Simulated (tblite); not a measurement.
## Run report: C3H11Si3, geometry relaxation (part 1 of 2)

The run: geometry relaxation of C3H11Si3, multiplicity 2. Method and program: GFN2-xTB geometry optimisation, gas phase (tblite 0.8.0).

It belongs to a series of runs on one base structure; here: H removed from Si.

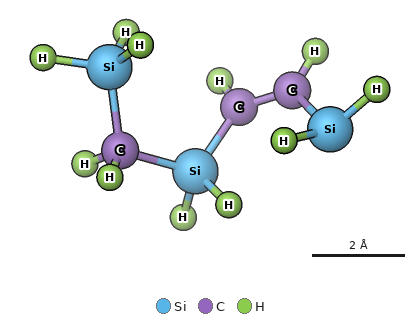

Figure 1. The starting structure (ball-and-stick view, seen at a tilt).

**Results in brief**

| quantity | value |
| --- | --- |
| outcome | converged |
| total energy | −465.6314 eV |
| hardware | 1 CPU thread, shared host |
| wall time | 1.4 s |
| peak memory | 0.18 GiB |

**Input file**
```
{"job": {"kind": "relax", "xc": "GFN2-xTB", "basis": "xTB"}, "charge": 0, "multiplicity": 2}
Si     2.816600    -0.600800     0.638900
C      1.981300     0.966400     0.097900
C      0.890600     0.988700    -0.622000
Si     0.049000    -0.525100    -1.199100
C     -1.667200    -0.741000    -0.556700
Si    -2.099500     0.384200     0.853200
H      3.713000    -0.306600     1.739900
H      1.788800    -1.530400     1.115300
H      2.421000     1.915400     0.402400
H      0.458500     1.970400    -0.890500
H     -0.056500    -0.541000    -2.678100
H      0.794500    -1.755200    -0.851100
H     -1.877700    -1.810300    -0.313900
H     -2.363200    -0.459600    -1.387200
H     -1.748200     1.776800     0.535600
H     -3.569600     0.345600     0.981900
H     -1.538400    -0.065600     2.123700
```

The first line tells a small driver script what to run in tblite; the rest is the geometry in Å.

Launched with:
```bash
OMP_NUM_THREADS=1 python <driver script> task.json out
```

**The program's output**
```
step      E/eV     max force
  0    -465.00677    2.053
  1    -465.13457    1.226
  2    -465.17856    0.624
  3    -465.21742    0.582
  4    -465.29214    0.866
  5    -465.33242    0.622
  6    -465.36251    0.394
  7    -465.38593    0.377
  8    -465.40883    0.591
  9    -465.43382    0.527
 10    -465.45587    0.391
 11    -465.46788    0.286
 12    -465.47636    0.292
 13    -465.48650    0.281
 14    -465.49572    0.241
 15    -465.50311    0.205
 16    -465.50832    0.189
 17    -465.51269    0.187
 18    -465.51700    0.150
 19    -465.52092    0.176
 20    -465.52463    0.155
 21    -465.52865    0.202
 22    -465.53247    0.186
 23    -465.53505    0.112
 24    -465.53643    0.080
 25    -465.53725    0.065
 26    -465.53805    0.073
 27    -465.53884    0.056
 28    -465.53948    0.068
 29    -465.54003    0.073
 30    -465.54063    0.061
 31    -465.54140    0.062
 32    -465.54204    0.050
 33    -465.54261    0.058
 34    -465.54321    0.077
 35    -465.54392    0.074
 36    -465.54469    0.085
 37    -465.54540    0.078
 38    -465.54609    0.069
 39    -465.54679    0.072
 40    -465.54757    0.078
 41    -465.54850    0.073
 42    -465.54960    0.107
 43    -465.55083    0.113
 44    -465.55198    0.094
 45    -465.55284    0.072
 46    -465.55353    0.084
 47    -465.55437    0.096
 48    -465.55558    0.107
 49    -465.55690    0.103
 50    -465.55780    0.058
 51    -465.55824    0.048
 52    -465.55858    0.056
 53    -465.55905    0.081
 54    -465.55981    0.097
 55    -465.56098    0.077
 56    -465.56182    0.050
 57    -465.56205    0.045
 58    -465.56235    0.038
 59    -465.56273    0.055
 60    -465.56326    0.072
 61    -465.56377    0.066
 62    -465.56422    0.060
 63    -465.56472    0.050
 64    -465.56548    0.073
 65    -465.56663    0.088
 66    -465.56760    0.067
 67    -465.56815    0.050
 68    -465.56845    0.042
 69    -465.56879    0.050
 70    -465.56926    0.060
 71    -465.56970    0.041
 72    -465.56994    0.035
 73    -465.57011    0.046
 74    -465.57036    0.054
 75    -465.57091    0.078
 76    -465.57159    0.075
 77    -465.57214    0.043
 78    -465.57242    0.045
 79    -465.57262    0.039
 80    -465.57293    0.053
 81    -465.57336    0.053
 82    -465.57375    0.040
 83    -465.57400    0.032
 84    -465.57420    0.035
 85    -465.57447    0.038
 86    -465.57486    0.049
 87    -465.57530    0.045
 88    -465.57565    0.046
 89    -465.57594    0.043
 90    -465.57630    0.059
 91    -465.57688    0.062
 92    -465.57771    0.070
 93    -465.57847    0.063
 94    -465.57896    0.041
 95    -465.57930    0.046
 96    -465.57969    0.043
 97    -465.58016    0.057
 98    -465.58073    0.075
 99    -465.58134    0.061
100    -465.58196    0.070
101    -465.58254    0.046
102    -465.58302    0.059
103    -465.58335    0.052
104    -465.58373    0.051
105    -465.58426    0.059
106    -465.58504    0.080
107    -465.58599    0.096
108    -465.58680    0.069
109    -465.58729    0.053
110    -465.58770    0.046
111    -465.58834    0.076
112    -465.58939    0.117
113    -465.59083    0.118
114    -465.59206    0.069
115    -465.59266    0.056
116    -465.59300    0.053
117    -465.59345    0.062
118    -465.59437    0.093
119    -465.59579    0.118
120    -465.59714    0.098
121    -465.59790    0.072
122    -465.59831    0.054
123    -465.59861    0.049
124    -465.59896    0.038
125    -465.59943    0.054
126    -465.60012    0.058
127    -465.60066    0.059
128    -465.60113    0.048
129    -465.60159    0.053
130    -465.60205    0.047
131    -465.60243    0.047
132    -465.60264    0.039
133    -465.60278    0.042
134    -465.60295    0.043
135    -465.60332    0.040
136    -465.60381    0.056
137    -465.60434    0.057
138    -465.60482    0.054
139    -465.60525    0.043
140    -465.60566    0.048
141    -465.60612    0.059
142    -465.60659    0.056
143    -465.60702    0.051
144    -465.60740    0.052
145    -465.60790    0.069
146    -465.60862    0.083
147    -465.60945    0.065
148    -465.61002    0.065
149    -465.61020    0.062
150    -465.61059    0.077
151    -465.61101    0.052
152    -465.61173    0.044
153    -465.61259    0.054
154    -465.61325    0.058
155    -465.61425    0.072
156    -465.61534    0.082
157    -465.61678    0.093
158    -465.61696    0.125
159    -465.61913    0.108
160    -465.62011    0.079
161    -465.62193    0.083
162    -465.62289    0.069
163    -465.62406    0.071
164    -465.62485    0.066
165    -465.62533    0.065
166    -465.62577    0.065
167    -465.62637    0.052
168    -465.62690    0.056
169    -465.62744    0.056
170    -465.62783    0.045
171    -465.62811    0.041
172    -465.62829    0.026
173    -465.62838    0.019
174    -465.62845    0.019
175    -465.62853    0.019
176    -465.62863    0.022
177    -465.62871    0.018
178    -465.62878    0.019
179    -465.62884    0.019
180    -465.62890    0.020
181    -465.62895    0.014
182    -465.62899    0.013
183    -465.62903    0.016
184    -465.62907    0.018
185    -465.62914    0.020
186    -465.62922    0.024
187    -465.62931    0.031
188    -465.62941    0.035
189    -465.62952    0.032
190    -465.62968    0.030
191    -465.62986    0.027
192    -465.63000    0.022
193    -465.63008    0.023
194    -465.63015    0.025
195    -465.63024    0.026
196    -465.63039    0.024
197    -465.63058    0.023
198    -465.63073    0.024
199    -465.63082    0.027
200    -465.63088    0.023
201    -465.63093    0.018
202    -465.63099    0.012
203    -465.63104    0.012
204    -465.63109    0.015
205    -465.63114    0.016
206    -465.63120    0.017
207    -465.63125    0.016
208    -465.63129    0.013
209    -465.63132    0.013
210    -465.63134    0.011
211    -465.63137    0.008
```

**Trajectory as extended XYZ (Å, eV, eV/Å), 13 of the 212 frames kept, from step=0 to step=211**
```
17
Properties=species:S:1:pos:R:3:forces:R:3 step=0 energy=-465.00677
Si    2.8166   -0.6008    0.6389   -0.4080   0.3230   0.5450
C     1.9813    0.9664    0.0979    1.7460   0.0770   1.0210
C     0.8906    0.9887   -0.6220   -1.3120   1.2760  -0.9300
Si    0.0490   -0.5251   -1.1991    0.4690  -1.2470  -1.3670
C    -1.6672   -0.7410   -0.5567   -1.5410  -0.7560  -0.5920
Si   -2.0995    0.3842    0.8532   -0.7460   0.4990   0.6760
H     3.7130   -0.3066    1.7399    0.3950  -0.0160   0.1130
H     1.7888   -1.5304    1.1153    0.3130  -0.1580   0.0170
H     2.4210    1.9154    0.4024    0.1720  -0.1170  -0.0230
H     0.4585    1.9704   -0.8905    0.1160  -0.5100   0.1090
H    -0.0565   -0.5410   -2.6781    0.1090   0.0990   0.0500
H     0.7945   -1.7552   -0.8511   -0.0820   0.1400  -0.2130
H    -1.8777   -1.8103   -0.3139    0.1080   0.8360  -0.2060
H    -2.3632   -0.4596   -1.3872    0.4030  -0.4030   0.5790
H    -1.7482    1.7768    0.5356    0.0320  -0.1310   0.1130
H    -3.5696    0.3456    0.9819    0.0730   0.0440   0.0830
H    -1.5384   -0.0656    2.1237    0.1540   0.0450   0.0240
17
Properties=species:S:1:pos:R:3:forces:R:3 step=18 energy=-465.51700
Si    2.6940   -0.4214    1.0887    0.0260  -0.0910   0.0460
C     1.9698    0.9626    0.1678   -0.0410  -0.0030  -0.0120
C     0.8903    0.9380   -0.6654    0.1340  -0.0420  -0.0320
Si   -0.0003   -0.5507   -1.3314   -0.0020  -0.0910  -0.1030
C    -1.7687   -0.7097   -0.6157    0.0340   0.0400   0.0370
Si   -2.1839    0.4097    0.8645   -0.0760  -0.0150   0.0320
H     3.9649   -0.3007    1.7858   -0.0200   0.0880  -0.0130
H     2.0806   -1.7294    1.2037    0.0160  -0.0250   0.0020
H     2.4304    1.9323    0.3309    0.0700   0.0410   0.1060
H     0.5774    1.8958   -1.0579   -0.0470   0.0860  -0.0970
H    -0.0753   -0.4622   -2.8064   -0.0520   0.0400   0.0660
H     0.7664   -1.7812   -1.0516   -0.0510   0.0390   0.0290
H    -1.9148   -1.7508   -0.3287   -0.0700   0.0050   0.0440
H    -2.4886   -0.5230   -1.4124    0.0070   0.0360   0.0030
H    -1.8051    1.8105    0.6206   -0.0320  -0.1470   0.0030
H    -3.6354    0.3712    1.1212    0.0820   0.0010  -0.0300
H    -1.5087   -0.0792    2.0763    0.0250   0.0380  -0.0790
17
Properties=species:S:1:pos:R:3:forces:R:3 step=35 energy=-465.54392
Si    2.6784   -0.4311    1.1397    0.0230  -0.0240   0.0210
C     1.9574    0.9346    0.1880    0.0080   0.0060   0.0020
C     0.9402    0.9205   -0.7168   -0.0040  -0.0120  -0.0080
Si   -0.0175   -0.5444   -1.3474   -0.0050  -0.0520  -0.0520
C    -1.7824   -0.6948   -0.6181   -0.0060  -0.0070  -0.0080
Si   -2.1930    0.3945    0.8757    0.0280   0.0140   0.0270
H     3.9397   -0.1762    1.8196   -0.0360  -0.0120   0.0340
H     2.1799   -1.7886    1.2214    0.0140  -0.0080  -0.0020
H     2.4160    1.8991    0.3942    0.0420   0.0410   0.0030
H     0.6822    1.8778   -1.1535   -0.0520   0.0430  -0.0300
H    -0.1487   -0.4264   -2.8118    0.0030   0.0040  -0.0020
H     0.7167   -1.7903   -1.0662    0.0000  -0.0040   0.0100
H    -1.9578   -1.7367   -0.3530   -0.0030  -0.0340   0.0300
H    -2.5005   -0.4770   -1.4077   -0.0110   0.0450  -0.0360
H    -1.8300    1.7873    0.6082   -0.0290   0.0150  -0.0030
H    -3.6327    0.3283    1.1608    0.0160  -0.0020   0.0080
H    -1.4549   -0.0645    2.0569    0.0120  -0.0140   0.0050
17
Properties=species:S:1:pos:R:3:forces:R:3 step=53 energy=-465.55905
Si    2.6735   -0.4327    1.1450   -0.0370  -0.0040  -0.0120
C     1.9534    0.9086    0.1565    0.0070   0.0150   0.0230
C     0.9537    0.8885   -0.7678   -0.0200  -0.0370  -0.0080
Si   -0.0255   -0.5687   -1.3802   -0.0390  -0.0580  -0.0400
C    -1.7924   -0.6506   -0.6376    0.0380   0.0030  -0.0130
Si   -2.1454    0.3890    0.9060    0.0610  -0.0020  -0.0060
H     3.7314   -0.0757    2.0748    0.0350   0.0130   0.0220
H     2.2977   -1.8317    1.1683   -0.0320   0.0040  -0.0260
H     2.4076    1.8774    0.3527    0.0460   0.0440   0.0480
H     0.6985    1.8423   -1.2151   -0.0030   0.0350  -0.0250
H    -0.1671   -0.4587   -2.8463    0.0150  -0.0230   0.0330
H     0.6813   -1.8282   -1.0808   -0.0280   0.0300   0.0030
H    -2.0225   -1.6932   -0.4176   -0.0260  -0.0020  -0.0140
H    -2.4996   -0.3457   -1.4093   -0.0110  -0.0230  -0.0190
H    -1.9084    1.8065    0.6270    0.0070   0.0100   0.0110
H    -3.5505    0.2257    1.2950   -0.0260  -0.0070   0.0250
H    -1.2928   -0.0409    2.0195    0.0130   0.0020  -0.0020
17
Properties=species:S:1:pos:R:3:forces:R:3 step=70 energy=-465.56926
Si    2.5938   -0.4039    1.1809   -0.0090  -0.0070  -0.0020
C     1.9157    0.9343    0.1598   -0.0310   0.0030  -0.0040
C     0.9577    0.8822   -0.8089   -0.0240  -0.0010  -0.0060
Si   -0.0240   -0.5913   -1.3914    0.0470  -0.0060  -0.0360
C    -1.7972   -0.6194   -0.6689    0.0000   0.0120   0.0120
Si   -2.0665    0.3695    0.9232   -0.0180   0.0490   0.0250
H     3.5828   -0.0719    2.1942   -0.0010   0.0070  -0.0100
H     2.2619   -1.8092    1.0717   -0.0070  -0.0130   0.0280
H     2.3495    1.9107    0.3702    0.0130   0.0040  -0.0010
H     0.7197    1.8230   -1.2957   -0.0030  -0.0090   0.0000
H    -0.1211   -0.5497   -2.8637   -0.0040  -0.0100   0.0340
H     0.6304   -1.8553   -1.0118    0.0180   0.0170  -0.0150
H    -2.0785   -1.6565   -0.4893   -0.0120  -0.0320  -0.0100
H    -2.4927   -0.2527   -1.4229   -0.0140   0.0220  -0.0230
H    -1.9100    1.8030    0.6573    0.0060  -0.0320   0.0180
H    -3.4262    0.1446    1.4371    0.0350  -0.0020  -0.0130
H    -1.1022   -0.0453    1.9484    0.0040  -0.0020   0.0060
17
Properties=species:S:1:pos:R:3:forces:R:3 step=88 energy=-465.57565
Si    2.4925   -0.3865    1.2252    0.0350   0.0290   0.0040
C     1.8590    0.9368    0.1561    0.0240   0.0040  -0.0170
C     0.9456    0.8737   -0.8531   -0.0270   0.0120   0.0060
Si   -0.0190   -0.6131   -1.4250    0.0010   0.0020   0.0120
C    -1.7890   -0.5899   -0.6922   -0.0020   0.0130  -0.0120
Si   -1.9870    0.3450    0.9455   -0.0050  -0.0110  -0.0190
H     3.4995   -0.0257    2.2118   -0.0150  -0.0080   0.0020
H     2.1809   -1.7985    1.1464   -0.0200  -0.0040   0.0200
H     2.2889    1.9148    0.3687    0.0080  -0.0060   0.0120
H     0.7251    1.8096   -1.3552   -0.0040  -0.0010  -0.0370
H    -0.1191   -0.6260   -2.8957    0.0030   0.0120   0.0150
H     0.6544   -1.8522   -1.0044   -0.0150  -0.0230  -0.0110
H    -2.1348   -1.6164   -0.5661    0.0210   0.0060  -0.0030
H    -2.4603   -0.1419   -1.4253   -0.0190   0.0070   0.0020
H    -1.8668    1.7887    0.7275    0.0120  -0.0140   0.0000
H    -3.3116    0.0777    1.5194   -0.0130  -0.0030   0.0020
H    -0.9654   -0.0841    1.9066    0.0160  -0.0140   0.0220
```

Hardware: one thread of Arm Neoverse V2. The machine was shared with other jobs.
